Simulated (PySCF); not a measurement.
# CH₇GaSi: NMR shifts at several levels of theory, part 2 of 2

PySCF 2.14.0. Atoms count from 0.

### 9 Nuclear shieldings: KT3/pcSseg-2

What the job is given:

```
{"job": {"kind": "nmr", "xc": "KT3", "basis": "pcSseg-2", "pop": false}, "charge": 0, "multiplicity": 1}
Si    -1.351609     0.421560    -0.285335
C      0.089694    -0.777507    -0.173990
Ga     1.742627     0.045827     0.506570
H     -2.583170    -0.233484    -0.828495
H     -1.679337     0.975197     1.066573
H     -1.013654     1.575201    -1.178498
H      0.271005    -1.190233    -1.180305
H     -0.211011    -1.600397     0.496163
H      1.987736     0.130808     2.057901
H      2.797998     0.631123    -0.501886
```

Level: GIAO KT3/pcSseg-2 NMR shielding, non-relativistic, gas phase.

The log of the run:

```text
coarse grid: 36312 points
cycle   1  E = -2267.2489929080  dE = -6.760e-01  |g| = 7.658e-01  |ddm| = 2.159e+00
cycle   2  E = -2267.0763522184  dE =  1.726e-01  |g| = 1.196e+00  |ddm| = 1.008e+00
cycle   3  E = -2267.3247860315  dE = -2.484e-01  |g| = 1.494e-01  |ddm| = 7.504e-01
cycle   4  E = -2267.3300115333  dE = -5.226e-03  |g| = 3.907e-02  |ddm| = 1.581e-01
cycle   5  E = -2267.3303427918  dE = -3.313e-04  |g| = 2.125e-02  |ddm| = 4.318e-02
cycle   6  E = -2267.3304263496  dE = -8.356e-05  |g| = 2.168e-03  |ddm| = 1.173e-02
cycle   7  E = -2267.3304273744  dE = -1.025e-06  |g| = 8.344e-04  |ddm| = 2.752e-03
final grid: 74032 points
cycle   8  E = -2267.3304612040  dE =  5.370e-08  |g| = 1.076e-03  |ddm| = 3.270e-03
cycle   9  E = -2267.3304609560  dE =  2.480e-07  |g| = 1.577e-03  |ddm| = 2.213e-03
cycle  10  E = -2267.3304614966  dE = -5.407e-07  |g| = 2.562e-04  |ddm| = 1.183e-03
cycle  11  E = -2267.3304615061  dE = -9.407e-09  |g| = 1.295e-05  |ddm| = 1.547e-04
cycle  12  E = -2267.3304615061  dE = -5.593e-11  |g| = 5.501e-06  |ddm| = 1.534e-05
converged SCF energy = -2267.3304615061

GIAO shielding tensors (ppm)
atom      isotropic    diamagn.    paramagn.     s11        s22        s33       span
  0 Si     436.610     879.367    -442.757    413.292    416.040    480.499     67.207
  1 C      178.927     243.569     -64.642    154.632    180.020    202.128     47.496
  2 Ga    1138.390    2642.517   -1504.127    911.438   1107.572   1396.161    484.723
  3 H       27.214      28.141      -0.927     24.338     24.897     32.409      8.071
  4 H       27.423      29.062      -1.639     24.213     25.933     32.125      7.912
  5 H       27.463      29.065      -1.602     24.224     25.977     32.188      7.964
  6 H       30.580      29.549       1.031     26.319     28.407     37.015     10.696
  7 H       30.674      29.552       1.122     26.492     28.363     37.168     10.676
  8 H       25.218      28.544      -3.326     19.979     21.702     33.972     13.993
  9 H       25.194      28.505      -3.311     19.950     21.641     33.991     14.041
```

It took 30 s on 1 thread of Arm Neoverse V1, shared host; peak memory 0.84 GiB.

In short: δ C1 2.4, Si0 -78.4, Ga2 580, H8 6.15, H3 3.99 ppm (means over like atoms).

### 10 NMR shieldings: B97-D/pcSseg-2

Same as in step 9 but for these lines:

```diff
@@ -1,2 +1,2 @@
-{"job": {"kind": "nmr", "xc": "KT3", "basis": "pcSseg-2", "pop": false}, "charge": 0, "multiplicity": 1}
+{"job": {"kind": "nmr", "xc": "B97-D", "basis": "pcSseg-2", "pop": false}, "charge": 0, "multiplicity": 1}
 Si    -1.351609     0.421560    -0.285335
```

Level: GIAO B97-D/pcSseg-2 NMR shielding, non-relativistic, gas phase.

The log of the run:

```text
coarse grid: 36312 points
cycle   1  E = -2257.5293408846  dE = -6.636e-01  |g| = 1.059e+00  |ddm| = 2.196e+00
cycle   2  E = -2257.2748760883  dE =  2.545e-01  |g| = 1.693e+00  |ddm| = 1.105e+00
cycle   3  E = -2257.6309611028  dE = -3.561e-01  |g| = 1.755e-01  |ddm| = 8.466e-01
cycle   4  E = -2257.6369260158  dE = -5.965e-03  |g| = 7.807e-02  |ddm| = 1.956e-01
cycle   5  E = -2257.6383979663  dE = -1.472e-03  |g| = 2.318e-02  |ddm| = 6.586e-02
cycle   6  E = -2257.6385091478  dE = -1.112e-04  |g| = 3.498e-03  |ddm| = 1.486e-02
cycle   7  E = -2257.6385118995  dE = -2.752e-06  |g| = 1.291e-03  |ddm| = 4.416e-03
final grid: 74032 points
cycle   8  E = -2257.6385551606  dE =  1.609e-07  |g| = 1.968e-03  |ddm| = 4.281e-03
cycle   9  E = -2257.6385541847  dE =  9.760e-07  |g| = 3.207e-03  |ddm| = 3.950e-03
cycle  10  E = -2257.6385560614  dE = -1.877e-06  |g| = 4.606e-04  |ddm| = 2.047e-03
cycle  11  E = -2257.6385560976  dE = -3.619e-08  |g| = 3.053e-05  |ddm| = 3.284e-04
cycle  12  E = -2257.6385560978  dE = -2.665e-10  |g| = 1.584e-05  |ddm| = 3.948e-05
converged SCF energy = -2257.6385560978

GIAO shielding tensors (ppm)
atom      isotropic    diamagn.    paramagn.     s11        s22        s33       span
  0 Si     418.084     878.156    -460.071    394.194    397.175    462.885     68.691
  1 C      173.961     244.318     -70.356    146.029    176.561    199.293     53.264
  2 Ga    1042.332    2640.499   -1598.167    773.596   1002.998   1350.402    576.806
  3 H       27.188      28.178      -0.990     24.365     24.890     32.309      7.944
  4 H       27.382      29.035      -1.652     24.196     25.918     32.034      7.838
  5 H       27.423      29.036      -1.613     24.209     25.962     32.099      7.891
  6 H       30.522      29.587       0.936     26.429     28.510     36.627     10.198
  7 H       30.621      29.586       1.035     26.606     28.462     36.796     10.190
  8 H       24.878      28.283      -3.405     19.605     21.492     33.535     13.930
  9 H       24.854      28.251      -3.396     19.577     21.432     33.554     13.977
```

It took 34 s on 1 thread of Arm Neoverse V1, shared host; peak memory 0.84 GiB.

This run: δ C1 5.1, Si0 -81.5, Ga2 638, H8 6.53, H3 4.06 ppm (means over like atoms).

### 11 Shielding tensors: B3LYP/pcSseg-2

Same as in step 10 but for these lines:

```diff
@@ -1,2 +1,2 @@
-{"job": {"kind": "nmr", "xc": "B97-D", "basis": "pcSseg-2", "pop": false}, "charge": 0, "multiplicity": 1}
+{"job": {"kind": "nmr", "xc": "B3LYP", "basis": "pcSseg-2", "pop": false}, "charge": 0, "multiplicity": 1}
 Si    -1.351609     0.421560    -0.285335
```

Method: GIAO B3LYP/pcSseg-2 NMR shielding, non-relativistic, gas phase.

The log of the run:

```text
coarse grid: 36312 points
cycle   1  E = -2256.6908345758  dE = -6.721e-01  |g| = 1.236e+00  |ddm| = 2.162e+00
cycle   2  E = -2256.5422330745  dE =  1.486e-01  |g| = 1.744e+00  |ddm| = 8.954e-01
cycle   3  E = -2256.8005981886  dE = -2.584e-01  |g| = 1.067e-01  |ddm| = 5.984e-01
cycle   4  E = -2256.8019748417  dE = -1.377e-03  |g| = 2.528e-02  |ddm| = 7.731e-02
cycle   5  E = -2256.8021188336  dE = -1.440e-04  |g| = 1.013e-02  |ddm| = 2.434e-02
cycle   6  E = -2256.8021420233  dE = -2.319e-05  |g| = 1.589e-03  |ddm| = 6.209e-03
cycle   7  E = -2256.8021425422  dE = -5.189e-07  |g| = 4.678e-04  |ddm| = 1.652e-03
final grid: 74032 points
cycle   8  E = -2256.8021552925  dE = -2.191e-08  |g| = 5.876e-04  |ddm| = 2.120e-03
cycle   9  E = -2256.8021552492  dE =  4.322e-08  |g| = 8.773e-04  |ddm| = 8.887e-04
cycle  10  E = -2256.8021553583  dE = -1.090e-07  |g| = 9.080e-05  |ddm| = 4.235e-04
cycle  11  E = -2256.8021553599  dE = -1.609e-09  |g| = 6.195e-06  |ddm| = 6.968e-05
cycle  12  E = -2256.8021553599  dE = -1.455e-11  |g| = 2.325e-06  |ddm| = 5.540e-06
converged SCF energy = -2256.8021553599

GIAO shielding tensors (ppm)
atom      isotropic    diamagn.    paramagn.     s11        s22        s33       span
  0 Si     406.939     876.678    -469.739    382.517    385.761    452.539     70.022
  1 C      175.097     243.345     -68.248    146.705    177.752    200.833     54.128
  2 Ga    1061.324    2637.681   -1576.357    794.423   1018.833   1370.715    576.293
  3 H       27.215      28.012      -0.798     24.322     24.894     32.427      8.105
  4 H       27.393      28.744      -1.351     24.143     25.903     32.132      7.988
  5 H       27.435      28.744      -1.309     24.159     25.948     32.198      8.040
  6 H       30.630      29.795       0.835     26.500     28.484     36.905     10.404
  7 H       30.731      29.787       0.944     26.692     28.430     37.072     10.380
  8 H       25.024      28.171      -3.147     19.779     21.490     33.803     14.024
  9 H       25.001      28.147      -3.145     19.751     21.431     33.822     14.071
```

Run time: 28 s. Hardware: 1 thread of Arm Neoverse V1, shared host; peak memory 1 GiB.

This run: δ C1 4.1, Si0 -82.3, Ga2 633, H8 6.38, H3 4.04 ppm (means over like atoms).

### 12 Run by run: NMR shifts

Shifts (ppm), means over like atoms, with basis size and wall time:

| run | C1 | H8 | H3 | H6 | Si0 | Ga2 | functions | time |
| --- | --- | --- | --- | --- | --- | --- | --- | --- |
| HF/pcSseg-2 | -6.1 | 5.42 | 3.84 | 0.06 | -66.5 | 462 | 240 | 15 s |
| LDA/pcSseg-2 | 7.9 | 7.13 | 4.34 | 1.14 | -95.9 | 767 | 240 | 28 s |
| PBE/pcSseg-2 | 5.0 | 6.65 | 4.19 | 0.92 | -86.8 | 665 | 240 | 29 s |
| BLYP/pcSseg-2 | 7.6 | 6.68 | 4.12 | 0.91 | -87.9 | 677 | 240 | 31 s |
| BP86/pcSseg-2 | 5.8 | 6.73 | 4.19 | 0.94 | -85.5 | 672 | 240 | 30 s |
| OPBE/pcSseg-2 | -0.7 | 6.18 | 4.12 | 0.67 | -76.6 | 568 | 240 | 30 s |
| KT2/pcSseg-2 | 5.4 | 6.62 | 4.14 | 0.95 | -84.7 | 651 | 240 | 31 s |
| KT3/pcSseg-2 | 2.4 | 6.15 | 3.99 | 0.73 | -78.4 | 580 | 240 | 30 s |
| B97-D/pcSseg-2 | 5.1 | 6.53 | 4.06 | 0.82 | -81.5 | 638 | 240 | 34 s |
| B3LYP/pcSseg-2 | 4.1 | 6.38 | 4.04 | 0.71 | -82.3 | 633 | 240 | 28 s |

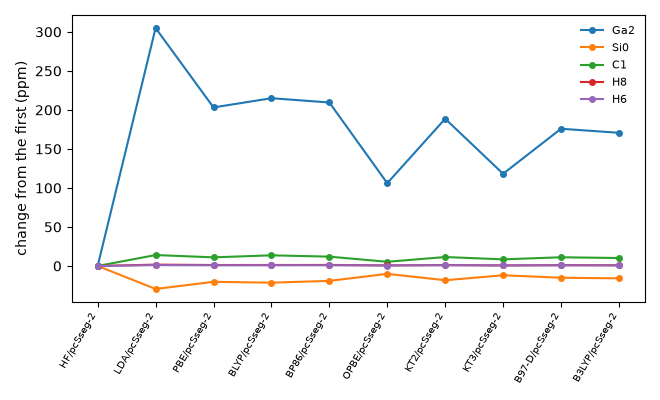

How five of the tabulated atoms move from run to run.

### 13 What came out

What follows sums up all 2 parts.

| quantity | value |
| --- | --- |
| 13C shifts against TMS (HF/pcSseg-2) | -6.1 ppm |
| 1H shifts against TMS (HF/pcSseg-2, means over atoms taken as alike) | 5.42, 3.84, 0.06 ppm |
| 29Si shifts against TMS (HF/pcSseg-2) | -66.5 ppm |
| 71Ga shifts against GaH4- (HF/pcSseg-2) | 462 ppm |
| range of the shift of Ga2 | 462 to 767 ppm |

In words: Single values in the summary come from the first run of each kind that ended normally (HF/pcSseg-2), which need not be the best level. At HF/pcSseg-2: Shielding is most anisotropic at Ga2 (span 347 ppm, paramagnetic term -1270 ppm). In ppm, Ga2 moves most: its shift spreads over 305 ppm, from 462 (HF/pcSseg-2) to 767 (LDA/pcSseg-2). Spin-orbit coupling is left out, which matters for shieldings and couplings at and beside the heavy atoms.
